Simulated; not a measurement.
**Al2SbP: single-point calculation**

The run: single-point calculation of Al2SbP (P-4m2, 4 atoms in the cell). Method and program: DFT, r2SCAN, plane waves, PAW, no spin polarisation.

The structure was built on a prototype by a generator; it need not be a known phase. Some settings of this run were made unusual or wrong on purpose. The geometry comes from this level: r2SCAN. Figures and captions count atoms from 1; the log counts them from 0 in places.

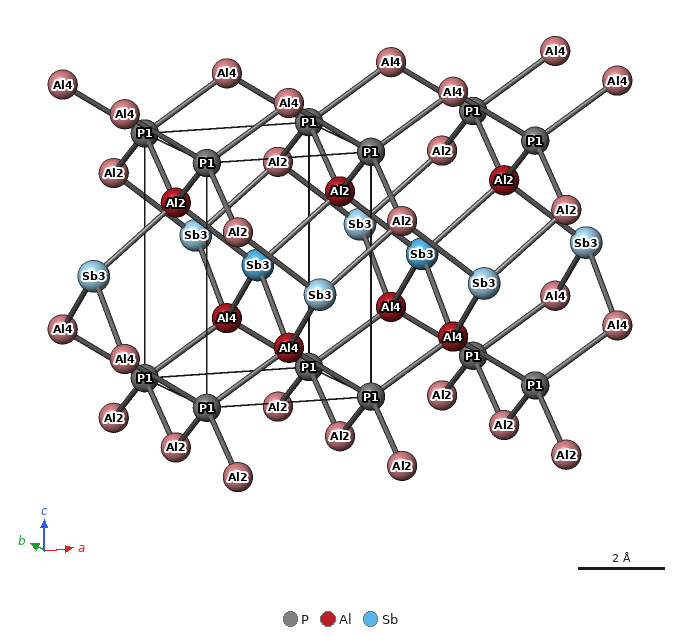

**Figure 1.** The structure (ball-and-stick view of the cell of the calculation, repeated 2 × 1 × 1, seen slightly off an axis; neighbours outside the cell are drawn fainter; atoms are numbered from 1 in the order of the input). An atom can appear more than once, as a periodic image. Near neighbours in the periodic cell (some may lie outside the picture): P has 4 Al at 2.43 Å; Al has 2 P at 2.43 Å and 2 Sb at 2.62 Å; Sb has 4 Al at 2.62 Å.

## Input file
```yaml
crystal:
  lattice:
    - [4.1137897787, 0.0, 0.0]
    - [0.0, 4.1137897787, 0.0]
    - [0.0, 0.0, 5.832621801]
  atoms:
    - { symbol: P, position: [0.0, 0.0, 0.0] }
    - { symbol: Al, position: [0.0, 0.5, 0.7775894587] }
    - { symbol: Sb, position: [0.5, 0.5, 0.5] }
    - { symbol: Al, position: [0.5, 0.0, 0.2224105413] }
kpoints:
  mp_grid: { grid: [4, 4, 4] }
hamiltonian:
  xc: r2scan
scf:
  occupations: { method: fixed }
output:
  optics:
    e_range: [2, 10]
    de: 0.1
    sigma: 5
    scissors: 1.5
    scheme: gaussian
    bands: { spectra_wanted_up_to: 10 }
```

Run on 4 threads of Arm Neoverse V1, 24 GiB of memory available, shared host.

Launch command:
```bash
dft run input.yaml --threads 4 --pin off --max-ram 3686MiB --backend cpu --events-out ev --progress --plain --runs-dir out
```

## What the program printed
```
Engine: dft, aarch64-unknown-linux-gnu
Pseudopotentials: kind: paw
Pseudopotential: P, paw, valence charge 5, recommended cutoff 500 eV (meta_gga), P.paw
Pseudopotential: Al, paw, valence charge 3, recommended cutoff 500 eV (meta_gga), Al.paw
Pseudopotential: Sb, paw, valence charge 15, recommended cutoff 500 eV (meta_gga), Sb.paw
Functional definition: r2SCAN
  parameter k0 = 0.174
  parameter k1 = 0.065
  parameter a1 = 4.9479
  exchange = r2scan_x(k0 = k0, k1 = k1, a1 = a1)
  correlation = r2scan_c
Crystal: 4 atoms, lattice volume = 98.707 Å³
Basis set: ecut = 500 eV, 2477 PW (Γ), exchange–correlation on 128×128×180 points (64 copies of the dense FFT grid, shifted against one another)
Bands: 17, of which v1, the nominal top of the filled ones, is band 13 counted from 1 (12 counted from 0)
Symmetry: 8 space group operations
Space group: P-4m2 (ITA 115), of the structure as read, at distance tolerance 4.6e-5 Å
k-points: 18 of 64 (time reversal used)
Non-local potential: P, projectors of the file, l = 0: 2, l = 1: 2, l = 2: 2
Non-local potential: Al, projectors of the file, l = 0: 2, l = 1: 2, l = 2: 1
Non-local potential: Sb, projectors of the file, l = 0: 2, l = 1: 2, l = 2: 2, l = 3: 2
PAW form: soft (Blöchl's): semilocal exchange-correlation on the pseudo side does not see the compensation charge
PAW frozen core: P, regenerated for the run's functional (the file was generated under x = pbe(κ = 0.804, μ = 0.2195149727645171), c = pbe(β = 0.06672455060314922))
PAW frozen core: Al, regenerated for the run's functional (the file was generated under x = pbe(κ = 0.804, μ = 0.2195149727645171), c = pbe(β = 0.06672455060314922))
PAW frozen core: Sb, regenerated for the run's functional (the file was generated under x = pbe(κ = 0.804, μ = 0.2195149727645171), c = pbe(β = 0.06672455060314922))
PAW one-centre angular grid: P, 302 points (default); XC on 160 Gauss nodes
PAW one-centre angular grid: Al, 302 points (default); XC on 160 Gauss nodes
PAW one-centre angular grid: Sb, 590 points (default); XC on 160 Gauss nodes
Initial density: superposition of atomic densities (neutral atoms: chi_scale 0, normalization atom), corrected by the library's trained network
Initial wavefunctions: pseudopotential atomic-orbital guess
Functional: x = r2scan, c = r2scan; τ floored in thin density (d = 2e-4 eV/Å³)
SCF iter   1: F=—  HF=-8340.715178 eV  |F-HF|=—  |Δ(HF+E_count)|=         —  Δρ=3.99e-3  dr2=2.44e-2  dr2_τ=1.76e-2  ethr=1.77e-3  ⟨swp⟩=4.9  Hψ=1504  notcnv=0  defer=33
preconditioner: auto → Resta (q_TF=auto, 2.184 Å⁻¹)  ε∞=4.2  [insulator: Δε(μ)=0.995 eV  Ē_g=8.368 eV  n_scr=20 (ndim 8)  ℏωp=15.0 eV  f_vac=0.001  ε∞_Penn≈4.2]
SCF iter   2: F=—  HF=-8340.758992 eV  |F-HF|=—  |Δ(HF+E_count)|=   4.38e-2  Δρ=2.20e-3  dr2=6.59e-3  dr2_τ=6.76e-5  ethr=9.38e-5  ⟨swp⟩=3.7  Hψ=825  notcnv=0  defer=36
SCF iter   3: F=—  HF=-8340.758431 eV  |F-HF|=—  |Δ(HF+E_count)|=   5.61e-4  Δρ=7.63e-4  dr2=4.92e-4  dr2_τ=2.14e-5  ethr=2.54e-5  ⟨swp⟩=3.1  Hψ=550  notcnv=0  defer=36
SCF iter   4: F=—  HF=-8340.758426 eV  |F-HF|=—  |Δ(HF+E_count)|=   4.56e-6  Δρ=1.84e-4  dr2=2.77e-5  dr2_τ=7.42e-7  ethr=1.89e-6  ⟨swp⟩=2.2  Hψ=490  notcnv=0  defer=36
SCF iter   5: F=—  HF=-8340.758438 eV  |F-HF|=—  |Δ(HF+E_count)|=   1.18e-5  Δρ=4.14e-5  dr2=2.26e-6  dr2_τ=8.77e-8  ethr=1.07e-7  ⟨swp⟩=2.1  Hψ=420  notcnv=0  defer=34
SCF iter   6: F=—  HF=-8340.758441 eV  |F-HF|=—  |Δ(HF+E_count)|=   2.87e-6  Δρ=1.20e-5  dr2=1.40e-7  dr2_τ=4.51e-9  ethr=8.71e-9  ⟨swp⟩=2.1  Hψ=453  notcnv=0  defer=29
SCF iter   7: F=—  HF=-8340.758441 eV  |F-HF|=—  |Δ(HF+E_count)|=   8.04e-8  Δρ=1.86e-6  dr2=4.38e-9  dr2_τ=6.62e-11  ethr=5.40e-10  ⟨swp⟩=2.0  Hψ=540  notcnv=0  defer=29
SCF iter   8: F=—  HF=-8340.758441 eV  |F-HF|=—  |Δ(HF+E_count)|=   1.60e-9  Δρ=3.32e-7  dr2=1.22e-10  dr2_τ=9.42e-12  ethr=1.69e-11  ⟨swp⟩=2.0  Hψ=451  notcnv=0  defer=29
SCF iter   9: F=-8340.758441 eV  HF=-8340.758441 eV  |F-HF|=1.82e-12  |Δ(HF+E_count)|=  2.91e-11  Δρ=8.19e-8  dr2=8.45e-12  dr2_τ=7.57e-14  ethr=1.00e-12  ⟨swp⟩=8.1  Hψ=1546  notcnv=0
SCF 1 converged in 9 iterations: F = -8340.758441 eV  dr2 = 8.45e-12
  greatest PAW one-centre occupation: 0.993 electrons in one spin orbital (limit 2), on the Sb atom at site 2 (counted from 0), in its partial waves of l = 2
NSCF: frozen V_eff on 18 k-points
Optics k sum: 0 of 18 k-points
Optics k sum: 1 of 18 k-points
Optics k sum: 2 of 18 k-points
Optics k sum: 3 of 18 k-points
Optics k sum: 4 of 18 k-points
Optics k sum: 5 of 18 k-points
Optics k sum: 6 of 18 k-points
Optics k sum: 7 of 18 k-points
Optics k sum: 8 of 18 k-points
Optics k sum: 9 of 18 k-points
Optics k sum: 10 of 18 k-points
Optics k sum: 11 of 18 k-points
Optics k sum: 12 of 18 k-points
Optics k sum: 13 of 18 k-points
Optics k sum: 14 of 18 k-points
Optics k sum: 15 of 18 k-points
Optics k sum: 16 of 18 k-points
Optics k sum: 17 of 18 k-points
Optics k sum: 18 of 18 k-points
Optics k sum: 0 of 18 k-points
Optics k sum: 1 of 18 k-points
Optics k sum: 2 of 18 k-points
Optics k sum: 3 of 18 k-points
Optics k sum: 4 of 18 k-points
Optics k sum: 5 of 18 k-points
Optics k sum: 6 of 18 k-points
Optics k sum: 7 of 18 k-points
Optics k sum: 8 of 18 k-points
Optics k sum: 9 of 18 k-points
Optics k sum: 10 of 18 k-points
Optics k sum: 11 of 18 k-points
Optics k sum: 12 of 18 k-points
Optics k sum: 13 of 18 k-points
Optics k sum: 14 of 18 k-points
Optics k sum: 15 of 18 k-points
Optics k sum: 16 of 18 k-points
Optics k sum: 17 of 18 k-points
Optics k sum: 18 of 18 k-points
output.optics: what the bands over the 69 summed would add to eps1, eps2 and the energy-loss function is held between a lower and an upper bound (2 Lanczos steps). eps1, eps2 and their loss function (loss_summed_bands) are given on every row as the summed bands alone make them. Along an axis, on a row where the two bounds hold the loss function to about 1 % of the greater of itself and 0.5 % of |1/eps|, its cell (loss_completed) is given, with the completed eps1 and eps2 that it is formed of (a cell that is left empty reads nan in the table and null in the record). The two bounds hold it so along every axis on all 81 rows up to 10.000 eV. The run works to bound the rows up to 10.000 eV and no higher ones: a peak of the loss function over that energy may be left empty with no warning. To have the run work for it, set output.optics.bands.spectra_wanted_up_to to a higher energy. perfect_screening_sum, loss_f_sum_n_eff and, beside carriers, perfect_screening_limit are those of loss_summed_bands: over the bounded function the two sums would run over rows that are not all bounded, and lack what the bands left out lay past the top of the energy grid. Bounded is said of the bands left out alone, which are those that the basis at basis.ecutwfc holds: it says nothing of that cutoff, of the k-point mesh, of what the sum inside its cells errs by (eps2_relative_error), of the factors of all_electron_strengths, nor of how far the SCF is converged. The bands left out are taken at the k-points, and what their mean over the points' cells stands off that by is in neither bound: the run's estimate of it, which the test of a row counts in, is 0.01 % of |eps| at the most among the values given; where the mean stood off by over 0.5 % the points' spread read 0.1 to 3 times that
SCF converged after 9 iterations
Free energy (F): -8340.758441 eV
Harris-Foulkes:  -8340.758441 eV  (|F-HF|=1.82e-12)
Internal energy: -8340.758441 eV  (E = F + TS)
E sigma→0 (E₀):  -8340.758441 eV
Fermi energy:    5.840994 eV
--- Per-component energies (eV) ---
  E_band       = -211.530164
  E_kinetic    = 322.988620
  E_local      = -2159.881032  (includes V_loc(G=0)·N_el)
  E_nonlocal   = 417.315193
  E_hartree    = 975.376510
  E_xc         = -258.847952
  E_vxc        = -229.143889  (∫ρ·V_xc dr)
  E_paw        = -6126.208910  (= ΣΔE_a)
  E_vpaw       = -525.648197  (= ΣTr[D̂ρ^β])
  E_aug_tail   = -0.000002  (compensation charges beyond the density's cutoff)
  E_vtau       = 12.086174  (kinetic-family band-sum trace: ∫τ·v_τ [+ j·A + Jᵃ·Aᵃ] dr)
  E_ewald      = -1511.795847
  E_core_change = 0.294979  (= ΣΔE_core)
  E_smearing   = -0.000000  (= −TS)
  E_closure    = -0.000000  (closes the sum)
  Σ components = -8340.758441   (vs F -8340.758441, Δ=0.00e0)
--- Band table (eV; the first three rows and the last of 18) ---
  k-point 0: bands = ["-22.7626", "-22.7626", "-22.7470", "-22.7427", "-22.7121", "-6.0982", "-3.6344", "0.0304", "3.0430", "3.0430", "5.5109", "5.8410", "5.8410", "6.8178", "7.6522", "8.9411", "9.6936"]
  k-point 1: bands = ["-22.7626", "-22.7626", "-22.7470", "-22.7427", "-22.7121", "-5.9265", "-4.1095", "0.8148", "3.1855", "3.1855", "4.2843", "5.3912", "5.3912", "7.2719", "7.9841", "9.3095", "9.9902"]
  k-point 2: bands = ["-22.7626", "-22.7626", "-22.7470", "-22.7426", "-22.7121", "-5.6617", "-4.6142", "2.2817", "2.6270", "3.3754", "3.3754", "4.9574", "4.9574", "7.8161", "7.9786", "9.6098", "9.9140"]
  k-point 17: bands = ["-22.7655", "-22.7655", "-22.7372", "-22.7308", "-22.7169", "-4.4753", "-2.8910", "0.2575", "0.2575", "2.4099", "2.4099", "2.6800", "2.7130", "9.9743", "10.0961", "10.9766", "10.9766"]
```

## Outcome

| quantity | value |
| --- | --- |
| outcome | converged |
| space group (tolerance 0.01 Å) | P-4m2 (115) |
| electrons treated | 26 |
| free energy | −8340.7584 eV |
| Fermi energy | 5.841 eV |
| gap on the k-point mesh | 0.97 eV |
| wall time | 25 s (CPU time 96 s) |
| peak memory | 0.87 GiB |

## Diagnosis

Some settings of this run were drawn to be unusual or wrong. It converged; results that depend on the unusual settings are not reference values.
